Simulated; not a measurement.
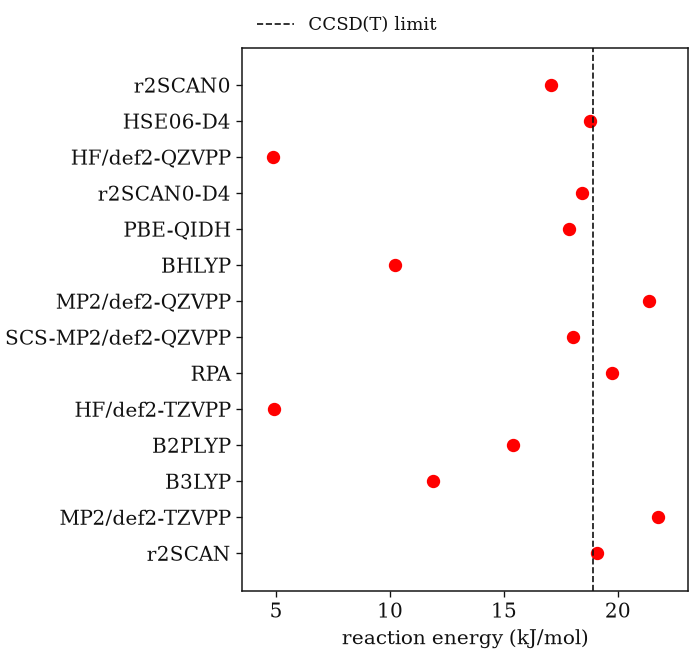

Electronic reaction energy of CH₉B₂NSi (BCB(N)[SiH3]) + CH₄ (C) → CH₈BNSi (CB(N)[SiH3]) + CH₅B (BC) (SMILES in brackets) at several levels (functionals in def2-TZVPP unless a basis is named), isolated molecules at PBE0-D4 triple-zeta geometries, minima by their frequencies, no zero-point or thermal terms. The line is frozen-core CCSD(T) at the basis limit (MP2 extrapolated from triple and quadruple zeta, plus CCSD(T) less MP2 in a smaller set). PBE-QIDH, RPA and B2PLYP hold a correlation term that converges slowly with the basis, so part of the distance to the limit is basis error. No dispersion term is added to r2SCAN0, PBE-QIDH, BHLYP, B2PLYP, B3LYP and r2SCAN. The distance of MP2/def2-QZVPP, SCS-MP2/def2-QZVPP and MP2/def2-TZVPP to the limit includes basis error.

Question: Which level comes closest to the line (CCSD(T) limit), and which misses most?

Answer: Closest HSE06-D4 (18.8 kJ/mol), against 18.9 kJ/mol; farthest HF/def2-QZVPP (4.9 kJ/mol).

Question: Give the values.

Answer:
| level | kJ/mol | less CCSD(T) limit |
| --- | --- | --- |
| r2SCAN0 | 17.1 | −1.8 |
| HSE06-D4 | 18.8 | −0.1 |
| HF/def2-QZVPP | 4.9 | −14.0 |
| r2SCAN0-D4 | 18.4 | −0.5 |
| PBE-QIDH | 17.9 | −1.0 |
| BHLYP | 10.2 | −8.7 |
| MP2/def2-QZVPP | 21.4 | 2.5 |
| SCS-MP2/def2-QZVPP | 18.0 | −0.9 |
| RPA | 19.7 | 0.8 |
| HF/def2-TZVPP | 4.9 | −14.0 |
| B2PLYP | 15.4 | −3.5 |
| B3LYP | 11.9 | −7.0 |
| MP2/def2-TZVPP | 21.7 | 2.8 |
| r2SCAN | 19.1 | 0.2 |
| CCSD(T) limit | 18.9 | 0.0 |

Note: one conformer of each flexible molecule.
